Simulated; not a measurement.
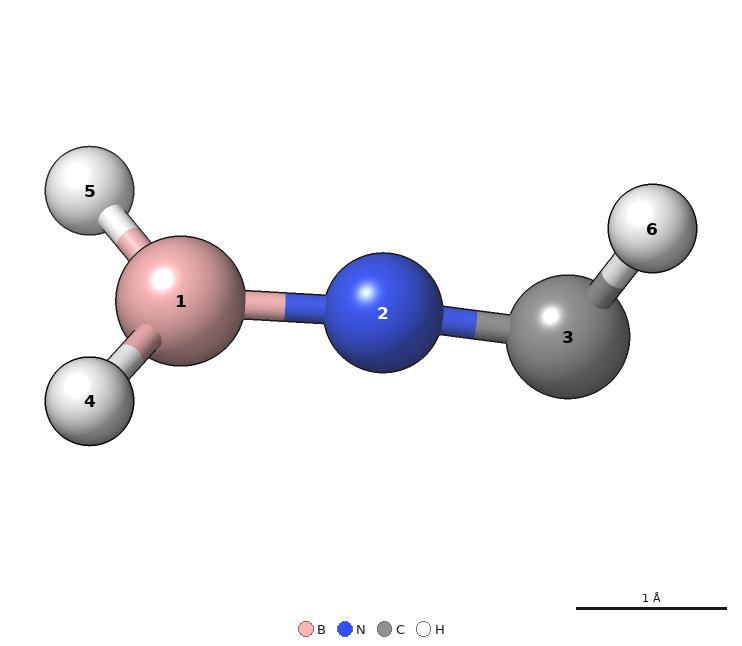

The view is orthographic, and the bar gives the scale. Charge −1, singlet. The geometry was computed by an optimisation with PBE0-D4/def2-TZVPD. No frequency run is at hand to confirm it as a minimum.

Give an XYZ file in the frame of the picture: x to the right, y up, z towards the viewer, origin at the mean of the atomic positions.

```xyz
6
CH3BN
B   -0.98  -0.04  -0.04
N    0.37  -0.12  -0.11
C    1.61  -0.28  -0.25
H   -1.59  -0.71   0.78
H   -1.59   0.70  -0.79
H    2.17   0.45   0.40
```

Time and hardware: the PBE0-D4/def2-TZVPD run behind this (6 atoms in its input) took 12 s (wall time) on 2 threads of Arm Neoverse V2. The host was shared with other jobs. The program was a development build.
